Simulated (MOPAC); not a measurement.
# MNDOD run of C5H10O (tetrahydropyran), part 2 of 2

MOPAC 23.2.5. The steps go on from the part before.

## (3) The doublet cation: a geometry optimisation at MNDOD

Contents of c5h10o.mop:

```
MNDOD GNORM=0.05 CYCLES=300 CHARGE=1 DISP UHF AUX(PRECISION=9) THREADS=1
job C5H10O

C -0.371691 1 0.194857 1 1.238910 1
C 1.052378 1 -0.220434 1 0.839634 1
C 1.149091 1 -0.960124 1 -0.520151 1
O -0.023225 1 -0.951571 1 -1.287729 1
C -0.821784 1 0.198139 1 -1.322941 1
C -1.201594 1 0.757707 1 0.073349 1
H -0.316234 1 0.954247 1 2.051211 1
H -0.900699 1 -0.680772 1 1.680389 1
H 1.705097 1 0.681714 1 0.808602 1
H 1.478437 1 -0.873055 1 1.633837 1
H 1.400365 1 -2.038881 1 -0.349758 1
H 1.999084 1 -0.528500 1 -1.113994 1
H -0.324422 1 1.005597 1 -1.925048 1
H -1.748982 1 -0.085301 1 -1.883574 1
H -2.278804 1 0.556127 1 0.267110 1
H -1.102128 1 1.866353 1 0.046559 1
```

Command:

```bash
$ mopac c5h10o.mop
```

c5h10o.out:

```text
MOPAC v23.2.5
MNDOD CALCULATION RESULTS

 *  MNDOD      - The MNDOD Hamiltonian to be used
 *  UHF        - UNRESTRICTED HARTREE-FOCK CALCULATION
 *
 *
 *
 *                 CHARGE ON SYSTEM = +1
 *
 *
 *
 *  THREADS=1  - MULTI-THREADING NOT USED
 *  CYCLES=    - DO A MAXIMUM OF 300 STEPS
 *  GNORM      - EXIT WHEN GRADIENT NORM DROPS BELOW 0.050
 *  AUX        - OUTPUT AUXILIARY INFORMATION
 *  DISP       - PRINT DISPERSION AND HYDROGEN BOND ENERGIES
MNDOD GNORM=0.05 CYCLES=300 CHARGE=1 DISP UHF AUX(PRECISION=9) THREADS=1
 job C5H10O

   ATOM   CHEMICAL          X               Y               Z
  NUMBER   SYMBOL      (ANGSTROMS)     (ANGSTROMS)     (ANGSTROMS)

     1       C         -0.37169100  *   0.19485700  *   1.23891000  *
     2       C          1.05237800  *  -0.22043400  *   0.83963400  *
     3       C          1.14909100  *  -0.96012400  *  -0.52015100  *
     4       O         -0.02322500  *  -0.95157100  *  -1.28772900  *
     5       C         -0.82178400  *   0.19813900  *  -1.32294100  *
     6       C         -1.20159400  *   0.75770700  *   0.07334900  *
     7       H         -0.31623400  *   0.95424700  *   2.05121100  *
     8       H         -0.90069900  *  -0.68077200  *   1.68038900  *
     9       H          1.70509700  *   0.68171400  *   0.80860200  *
    10       H          1.47843700  *  -0.87305500  *   1.63383700  *
    11       H          1.40036500  *  -2.03888100  *  -0.34975800  *
    12       H          1.99908400  *  -0.52850000  *  -1.11399400  *
    13       H         -0.32442200  *   1.00559700  *  -1.92504800  *
    14       H         -1.74898200  *  -0.08530100  *  -1.88357400  *
    15       H         -2.27880400  *   0.55612700  *   0.26711000  *
    16       H         -1.10212800  *   1.86635300  *   0.04655900  *

          CARTESIAN COORDINATES

    NO.       ATOM           X           Y           Z

     1         C         -0.3717      0.1949      1.2389
     2         C          1.0524     -0.2204      0.8396
     3         C          1.1491     -0.9601     -0.5202
     4         O         -0.0232     -0.9516     -1.2877
     5         C         -0.8218      0.1981     -1.3229
     6         C         -1.2016      0.7577      0.0733
     7         H         -0.3162      0.9542      2.0512
     8         H         -0.9007     -0.6808      1.6804
     9         H          1.7051      0.6817      0.8086
    10         H          1.4784     -0.8731      1.6338
    11         H          1.4004     -2.0389     -0.3498
    12         H          1.9991     -0.5285     -1.1140
    13         H         -0.3244      1.0056     -1.9250
    14         H         -1.7490     -0.0853     -1.8836
    15         H         -2.2788      0.5561      0.2671
    16         H         -1.1021      1.8664      0.0466

           Empirical Formula: C5 H10 O  =    16 atoms

      MOLECULAR POINT GROUP   :   C1

          UHF CALCULATION, NO. OF ALPHA ELECTRONS =   18
                           NO. OF BETA  ELECTRONS =   17

          Geometry optimization using EF

          DIAGONAL MATRIX USED AS START HESSIAN

 CYCLE:     1 TIME:   0.023 TIME LEFT:  2.00D  GRAD.:    44.950 HEAT:  170.5771
 CYCLE:     2 TIME:   0.012 TIME LEFT:  2.00D  GRAD.:    59.295 HEAT:  170.5180
 CYCLE:     3 TIME:   0.008 TIME LEFT:  2.00D  GRAD.:    52.879 HEAT:  170.0230
 CYCLE:     4 TIME:   0.012 TIME LEFT:  2.00D  GRAD.:    21.225 HEAT:  169.3296
 CYCLE:     5 TIME:   0.008 TIME LEFT:  2.00D  GRAD.:    16.841 HEAT:  169.2349
 CYCLE:     6 TIME:   0.008 TIME LEFT:  2.00D  GRAD.:    22.217 HEAT:  169.2344
 CYCLE:     7 TIME:   0.004 TIME LEFT:  2.00D  GRAD.:    20.322 HEAT:  169.1879
 CYCLE:     8 TIME:   0.008 TIME LEFT:  2.00D  GRAD.:     7.339 HEAT:  169.0756
 CYCLE:     9 TIME:   0.008 TIME LEFT:  2.00D  GRAD.:     6.872 HEAT:  169.0467
 CYCLE:    10 TIME:   0.004 TIME LEFT:  2.00D  GRAD.:     9.080 HEAT:  169.0209
 CYCLE:    11 TIME:   0.004 TIME LEFT:  2.00D  GRAD.:     8.185 HEAT:  168.9640
 CYCLE:    12 TIME:   0.008 TIME LEFT:  2.00D  GRAD.:    12.178 HEAT:  168.8947
 CYCLE:    13 TIME:   0.004 TIME LEFT:  2.00D  GRAD.:    10.432 HEAT:  168.7417
 CYCLE:    14 TIME:   0.004 TIME LEFT:  2.00D  GRAD.:    12.641 HEAT:  168.5762
 CYCLE:    15 TIME:   0.008 TIME LEFT:  2.00D  GRAD.:    18.945 HEAT:  168.3016
 CYCLE:    16 TIME:   0.008 TIME LEFT:  2.00D  GRAD.:    23.459 HEAT:  168.1727
 CYCLE:    17 TIME:   0.004 TIME LEFT:  2.00D  GRAD.:    11.400 HEAT:  167.9918
 CYCLE:    18 TIME:   0.004 TIME LEFT:  2.00D  GRAD.:    11.234 HEAT:  167.8585
 CYCLE:    19 TIME:   0.008 TIME LEFT:  2.00D  GRAD.:    10.957 HEAT:  167.6754
 CYCLE:    20 TIME:   0.012 TIME LEFT:  2.00D  GRAD.:    15.030 HEAT:  167.5774
 CYCLE:    21 TIME:   0.008 TIME LEFT:  2.00D  GRAD.:    15.870 HEAT:  167.4881
 CYCLE:    22 TIME:   0.008 TIME LEFT:  2.00D  GRAD.:    10.791 HEAT:  167.4478
 CYCLE:    23 TIME:   0.004 TIME LEFT:  2.00D  GRAD.:    13.419 HEAT:  167.3917
 CYCLE:    24 TIME:   0.004 TIME LEFT:  2.00D  GRAD.:     5.944 HEAT:  167.3254
 CYCLE:    25 TIME:   0.004 TIME LEFT:  2.00D  GRAD.:     4.484 HEAT:  167.2942
 CYCLE:    26 TIME:   0.004 TIME LEFT:  2.00D  GRAD.:     5.394 HEAT:  167.2590
 CYCLE:    27 TIME:   0.008 TIME LEFT:  2.00D  GRAD.:     5.122 HEAT:  167.2160
 CYCLE:    28 TIME:   0.008 TIME LEFT:  2.00D  GRAD.:     3.881 HEAT:  167.1997
 CYCLE:    29 TIME:   0.004 TIME LEFT:  2.00D  GRAD.:     3.710 HEAT:  167.1959
 CYCLE:    30 TIME:   0.004 TIME LEFT:  2.00D  GRAD.:     2.038 HEAT:  167.1879
 CYCLE:    31 TIME:   0.004 TIME LEFT:  2.00D  GRAD.:     2.388 HEAT:  167.1815
 CYCLE:    32 TIME:   0.008 TIME LEFT:  2.00D  GRAD.:     2.763 HEAT:  167.1796
 CYCLE:    33 TIME:   0.004 TIME LEFT:  2.00D  GRAD.:     1.471 HEAT:  167.1731
 CYCLE:    34 TIME:   0.004 TIME LEFT:  2.00D  GRAD.:     1.649 HEAT:  167.1689
 CYCLE:    35 TIME:   0.004 TIME LEFT:  2.00D  GRAD.:     3.475 HEAT:  167.1597
 CYCLE:    36 TIME:   0.008 TIME LEFT:  2.00D  GRAD.:     4.102 HEAT:  167.1435
 CYCLE:    37 TIME:   0.008 TIME LEFT:  2.00D  GRAD.:     4.249 HEAT:  167.1106
 CYCLE:    38 TIME:   0.008 TIME LEFT:  2.00D  GRAD.:     4.213 HEAT:  167.0894
 CYCLE:    39 TIME:   0.004 TIME LEFT:  2.00D  GRAD.:     5.138 HEAT:  167.0591
 CYCLE:    40 TIME:   0.004 TIME LEFT:  2.00D  GRAD.:     4.123 HEAT:  167.0412
 CYCLE:    41 TIME:   0.004 TIME LEFT:  2.00D  GRAD.:     3.713 HEAT:  167.0163
 CYCLE:    42 TIME:   0.004 TIME LEFT:  2.00D  GRAD.:     2.820 HEAT:  166.9963
 CYCLE:    43 TIME:   0.004 TIME LEFT:  2.00D  GRAD.:     2.419 HEAT:  166.9731
 CYCLE:    44 TIME:   0.008 TIME LEFT:  2.00D  GRAD.:     3.053 HEAT:  166.9655
 CYCLE:    45 TIME:   0.004 TIME LEFT:  2.00D  GRAD.:     2.177 HEAT:  166.9567
 CYCLE:    46 TIME:   0.004 TIME LEFT:  2.00D  GRAD.:     1.715 HEAT:  166.9494
 CYCLE:    47 TIME:   0.004 TIME LEFT:  2.00D  GRAD.:     2.060 HEAT:  166.9400
 CYCLE:    48 TIME:   0.004 TIME LEFT:  2.00D  GRAD.:     2.323 HEAT:  166.9345
 CYCLE:    49 TIME:   0.008 TIME LEFT:  2.00D  GRAD.:     2.904 HEAT:  166.9213
 CYCLE:    50 TIME:   0.004 TIME LEFT:  2.00D  GRAD.:     3.900 HEAT:  166.9053
 CYCLE:    51 TIME:   0.004 TIME LEFT:  2.00D  GRAD.:     3.273 HEAT:  166.8932
 CYCLE:    52 TIME:   0.008 TIME LEFT:  2.00D  GRAD.:     2.296 HEAT:  166.8778
 CYCLE:    53 TIME:   0.004 TIME LEFT:  2.00D  GRAD.:     3.317 HEAT:  166.8525
 CYCLE:    54 TIME:   0.008 TIME LEFT:  2.00D  GRAD.:     2.530 HEAT:  166.8409
 CYCLE:    55 TIME:   0.004 TIME LEFT:  2.00D  GRAD.:     1.682 HEAT:  166.8357
 CYCLE:    56 TIME:   0.004 TIME LEFT:  2.00D  GRAD.:     1.048 HEAT:  166.8316
 CYCLE:    57 TIME:   0.008 TIME LEFT:  2.00D  GRAD.:     1.662 HEAT:  166.8298
 CYCLE:    58 TIME:   0.004 TIME LEFT:  2.00D  GRAD.:     1.053 HEAT:  166.8282
 CYCLE:    59 TIME:   0.004 TIME LEFT:  2.00D  GRAD.:     0.567 HEAT:  166.8277
 CYCLE:    60 TIME:   0.008 TIME LEFT:  2.00D  GRAD.:     0.322 HEAT:  166.8275
 CYCLE:    61 TIME:   0.004 TIME LEFT:  2.00D  GRAD.:     0.188 HEAT:  166.8274
 CYCLE:    62 TIME:   0.004 TIME LEFT:  2.00D  GRAD.:     0.291 HEAT:  166.8272
 CYCLE:    63 TIME:   0.004 TIME LEFT:  2.00D  GRAD.:     0.432 HEAT:  166.8271
 CYCLE:    64 TIME:   0.004 TIME LEFT:  2.00D  GRAD.:     0.227 HEAT:  166.8269
 CYCLE:    65 TIME:   0.031 TIME LEFT:  2.00D  GRAD.:     1.294 HEAT:  166.8299
 CYCLE:    66 TIME:   0.004 TIME LEFT:  2.00D  GRAD.:     0.178 HEAT:  166.8270
 CYCLE:    67 TIME:   0.008 TIME LEFT:  2.00D  GRAD.:     0.241 HEAT:  166.8274
 CYCLE:    68 TIME:   0.004 TIME LEFT:  2.00D  GRAD.:     0.156 HEAT:  166.8272
 CYCLE:    69 TIME:   0.004 TIME LEFT:  2.00D  GRAD.:     0.385 HEAT:  166.8272
 CYCLE:    70 TIME:   0.004 TIME LEFT:  2.00D  GRAD.:     0.058 HEAT:  166.8270
 CYCLE:    71 TIME:   0.008 TIME LEFT:  2.00D  GRAD.:     0.065 HEAT:  166.8271
 CYCLE:    72 TIME:   0.004 TIME LEFT:  2.00D  GRAD.:     0.039 HEAT:  166.8271

     GRADIENT =  0.03905 IS LESS THAN CUTOFF =  0.05000

 -------------------------------------------------------------------------------
 MNDOD GNORM=0.05 CYCLES=300 CHARGE=1 DISP UHF AUX(PRECISION=9) THREADS=1
 job C5H10O

     GEOMETRY OPTIMISED USING EIGENVECTOR FOLLOWING (EF).
     SCF FIELD WAS ACHIEVED

                              MNDOD CALCULATION

          FINAL HEAT OF FORMATION =        166.82706 KCAL/MOL =     698.00441 KJ/MOL

          TOTAL ENERGY            =     -25238.59624 KCAL/MOL = ELECTRONIC ENERGY + CORE-CORE REPULSION
          ENERGY OF ATOMS         =      25405.42330 KCAL/MOL
                              SUM =        166.82706 KCAL/MOL
          DISPERSION ENERGY       =          0.00000 KCAL/MOL
                              SUM =        166.82706 KCAL/MOL = FINAL HEAT OF FORMATION

          TOTAL ENERGY            =      -1094.42766 EV
          ELECTRONIC ENERGY       =      -4502.38911 EV
          CORE-CORE REPULSION     =       3407.96145 EV
          COSMO AREA              =        129.15 SQUARE ANGSTROMS
          COSMO VOLUME            =        119.45 CUBIC ANGSTROMS

          GRADIENT NORM           =          0.03905          =       0.00976 PER ATOM
          IONIZATION POTENTIAL    =         16.863054 EV
          ALPHA SOMO LUMO (EV)    =        -16.863 -4.153
          BETA  SOMO LUMO (EV)    =        -16.991 -8.923
          NO. OF ALPHA ELECTRONS  =         18
          NO. OF BETA  ELECTRONS  =         17
          MOLECULAR WEIGHT        =         86.1334         POINT GROUP:  Cs

          MOLECULAR DIMENSIONS (Angstroms)

            Atom       Atom       Distance
            H    13    H    10     4.86415
            H    15    H    12     4.51092
            H    14    H    16     2.91939

          SCF CALCULATIONS        =         85

          WALL-CLOCK TIME         =      0.461 SECONDS
          COMPUTATION TIME        =      0.461 SECONDS

   ATOM   CHEMICAL          X               Y               Z
  NUMBER   SYMBOL      (ANGSTROMS)     (ANGSTROMS)     (ANGSTROMS)

     1       C         -0.40108625  *   0.16229898  *   1.23808792  *
     2       C          1.03512398  *  -0.25465768  *   0.88511245  *
     3       C          1.17174759  *  -0.96144534  *  -0.48102499  *
     4       O          0.21830627  *  -0.63688252  *  -1.45320791  *
     5       C         -0.96050082  *   0.09960385  *  -1.28581611  *
     6       C         -1.13159739  *   0.83108540  *   0.06329290  *
     7       H         -0.37299927  *   0.86894419  *   2.09752499  *
     8       H         -0.97800517  *  -0.72323312  *   1.58922177  *
     9       H          1.70443342  *   0.63609291  *   0.89386721  *
    10       H          1.42756369  *  -0.94316601  *   1.66695687  *
    11       H          1.11975025  *  -2.09106124  *  -0.38185062  *
    12       H          2.17631110  *  -0.76614669  *  -0.96218139  *
    13       H         -1.00318674  *   0.81068782  *  -2.16389005  *
    14       H         -1.80051599  *  -0.63927383  *  -1.47781418  *
    15       H         -2.22096973  *   0.89007829  *   0.28471976  *
    16       H         -0.78292858  *   1.88275937  *  -0.05458339  *

                             CARTESIAN COORDINATES

   1    C       -0.401086245     0.162298978     1.238087920
   2    C        1.035123976    -0.254657682     0.885112450
   3    C        1.171747588    -0.961445336    -0.481024991
   4    O        0.218306272    -0.636882523    -1.453207908
   5    C       -0.960500818     0.099603848    -1.285816108
   6    C       -1.131597385     0.831085399     0.063292903
   7    H       -0.372999269     0.868944194     2.097524992
   8    H       -0.978005167    -0.723233120     1.589221769
   9    H        1.704433416     0.636092913     0.893867212
  10    H        1.427563691    -0.943166008     1.666956867
  11    H        1.119750251    -2.091061245    -0.381850620
  12    H        2.176311103    -0.766146688    -0.962181395
  13    H       -1.003186738     0.810687816    -2.163890052
  14    H       -1.800515990    -0.639273835    -1.477814178
  15    H       -2.220969728     0.890078289     0.284719758
  16    H       -0.782928579     1.882759366    -0.054583389

           Empirical Formula: C5 H10 O  =    16 atoms

      MOLECULAR POINT GROUP   :   Cs

          ALPHA EIGENVALUES
 -52.22578 -42.59773 -39.67231 -32.06410 -31.74411 -25.60630 -24.25380 -23.72422
 -23.67246 -20.69077 -20.42082 -19.61883 -19.29783 -18.47110 -18.10848 -17.46952
 -17.27567 -16.86305  -4.15303  -2.50570  -2.37765  -2.31915  -1.93440  -1.50235
  -1.18341  -1.04075  -0.85325  -0.64649  -0.53134  -0.46353  -0.07945   0.57237
   0.85261   1.07609

           BETA EIGENVALUES
 -50.59341 -42.14808 -39.58679 -31.61718 -31.61260 -25.27912 -23.40514 -23.33356
 -22.09117 -20.26954 -19.94794 -19.49429 -19.25977 -17.77324 -17.44295 -17.24037
 -16.99076  -8.92264  -3.68985  -2.39310  -2.21276  -2.11487  -1.89469  -1.47796
  -1.14198  -0.97567  -0.78102  -0.57045  -0.52345  -0.34085  -0.07566   0.57527
   0.86250   1.07637

              NET ATOMIC CHARGES AND DIPOLE CONTRIBUTIONS

  ATOM NO.   TYPE          CHARGE      No. of ELECS.   s-Pop       p-Pop
    1          C          -0.033536        4.0335     1.21979     2.81375
    2          C          -0.058964        4.0590     1.22689     2.83207
    3          C           0.070997        3.9290     1.25867     2.67033
    4          O           0.072496        5.9275     1.81545     4.11205
    5          C           0.071104        3.9289     1.25866     2.67024
    6          C          -0.058978        4.0590     1.22689     2.83209
    7          H           0.070422        0.9296     0.92958
    8          H           0.040429        0.9596     0.95957
    9          H           0.060145        0.9399     0.93986
   10          H           0.073140        0.9269     0.92686
   11          H           0.142824        0.8572     0.85718
   12          H           0.137026        0.8630     0.86297
   13          H           0.136770        0.8632     0.86323
   14          H           0.142777        0.8572     0.85722
   15          H           0.073289        0.9267     0.92671
   16          H           0.060058        0.9399     0.93994
 DIPOLE           X         Y         Z       TOTAL
 POINT-CHG.     0.254    -1.032    -2.029     2.291
 HYBRID         0.006    -0.025    -0.046     0.053
 SUM            0.260    -1.057    -2.076     2.344

          ATOMIC ORBITAL ELECTRON POPULATIONS

     Atom    s        px        py        pz
    1  C   1.21979   0.89932   0.96967   0.94476
    2  C   1.22689   0.97690   0.96974   0.88543
    3  C   1.25867   0.83645   0.96571   0.86818
    4  O   1.81545   1.23627   1.31339   1.56240
    5  C   1.25866   0.74474   0.90749   1.01801
    6  C   1.22689   1.00134   0.95281   0.87794
    7  H   0.92958
    8  H   0.95957
    9  H   0.93986
   10  H   0.92686
   11  H   0.85718
   12  H   0.86297
   13  H   0.86323
   14  H   0.85722
   15  H   0.92671
   16  H   0.93994

                    (SZ)    =    0.500000
                    (S**2)  =    0.756313

          ATOMIC ORBITAL SPIN POPULATIONS

    Atom   Total    s     px     py     pz
         Atomic
    1  C -0.0015 -0.000 -0.001 -0.000 -0.001
    2  C  0.0034  0.000  0.000  0.002  0.001
    3  C -0.0350 -0.006 -0.017 -0.002 -0.010
    4  O  0.7539  0.017  0.197  0.489  0.052
    5  C -0.0351 -0.006 -0.020 -0.001 -0.008
    6  C  0.0035  0.000  0.000  0.002  0.001
    7  H  0.0004  0.000
    8  H  0.0004  0.000
    9  H  0.0027  0.003
   10  H -0.0007 -0.001
   11  H  0.0904  0.090
   12  H  0.0628  0.063
   13  H  0.0622  0.062
   14  H  0.0906  0.091
   15  H -0.0007 -0.001
   16  H  0.0027  0.003

 *                    *
 * JOB ENDED NORMALLY *
 *                    *

 TOTAL JOB TIME:             0.46 SECONDS

 == MOPAC DONE ==
```

Wall time 0.48 s (1 thread of Arm Neoverse N1, shared host).

Step by step:

```csv
step,energy from the first frame kept (eV),largest force (eV/Å)
0,0.0000,0.9498
3,-0.0541,0.4331
6,-0.0602,0.4920
9,-0.0675,0.1649
12,-0.0796,0.2370
15,-0.1043,0.4617
18,-0.1258,0.2345
21,-0.1357,0.2260
24,-0.1424,0.0904
27,-0.1465,0.0918
30,-0.1472,0.0471
33,-0.1478,0.0251
36,-0.1503,0.0916
39,-0.1533,0.0713
42,-0.1563,0.0460
45,-0.1573,0.0316
48,-0.1585,0.0585
51,-0.1604,0.0385
54,-0.1622,0.0371
57,-0.1626,0.0208
60,-0.1626,0.0035
63,-0.1626,0.0047
66,-0.1626,0.0050
69,-0.1626,0.0013
71,-0.1626,0.0008
```

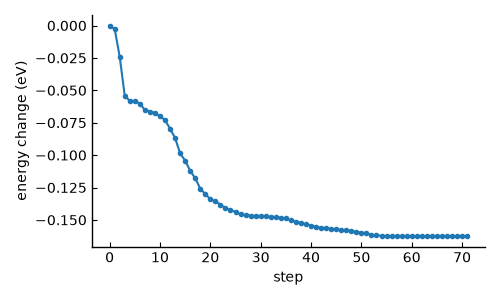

Energy along the run.

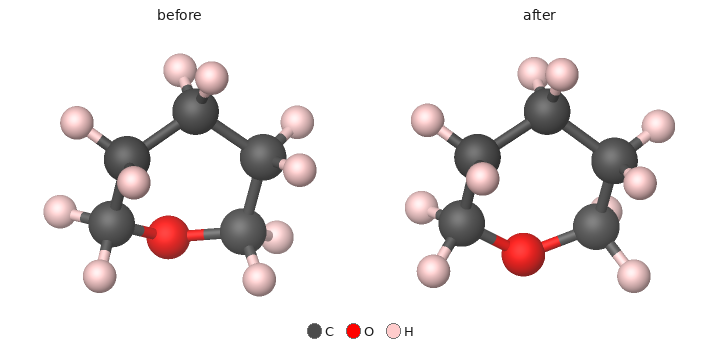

Before and after, at one scale.

After the run. Bond lengths: C1–C2 1.537 Å, C2–C3 1.544 Å, C3–O4 1.400 Å, O4–C5 1.400 Å, C1–C6 1.537 Å, C5–C6 1.544 Å, C1–H7 1.113 Å, C1–H8 1.114 Å, C2–H9 1.114 Å, C2–H10 1.113 Å, C3–H11 1.135 Å, C3–H12 1.131 Å, C5–H13 1.131 Å, C5–H14 1.135 Å, C6–H15 1.113 Å, C6–H16 1.114 Å. Some angles: C1–C2–C3 114.2°, C2–C1–C6 112.8°, C2–C3–O4 116.6°, C3–O4–C5 127.8°, O4–C5–C6 116.5°, C1–C6–C5 114.1°, C1–C2–H9 110.0°, C1–C2–H10 109.6°, C3–C2–H9 108.6°, C3–C2–H10 107.9°.

## (4) Results

What follows sums up all 2 parts.

At MNDOD:

| quantity | value |
| --- | --- |
| run 1, MNDOD: total energy at the end | -40.58141 Eh |
| run 1, MNDOD: dipole moment | 1.44 D |
| run 1, MNDOD: HOMO energy | -10.73 eV |
| run 1, MNDOD: LUMO energy | 3.06 eV |
| run 1, MNDOD: HOMO–LUMO gap | 13.80 eV |
| run 1, MNDOD: heat of formation | -60.3 kcal/mol |
| doublet cation: total energy at the end | -40.21947 Eh |
| doublet cation: HOMO energy (over α and β) | -16.86 eV |
| doublet cation: LUMO energy (over α and β) | -8.92 eV |
| doublet cation: heat of formation | 166.8 kcal/mol |
| doublet cation: ⟨S²⟩ | 0.756 |
| adiabatic ionisation energy (to the doublet cation, no zero-point term) | 9.849 eV |

In words: The adiabatic ionisation energy (to the doublet cation, no zero-point term) is 9.85 eV (950 kJ/mol). The optimisation (run 1, MNDOD) took 59 steps and changed the energy by -0.495 eV. The optimisation (doublet cation) took 71 steps and changed the energy by -0.163 eV.
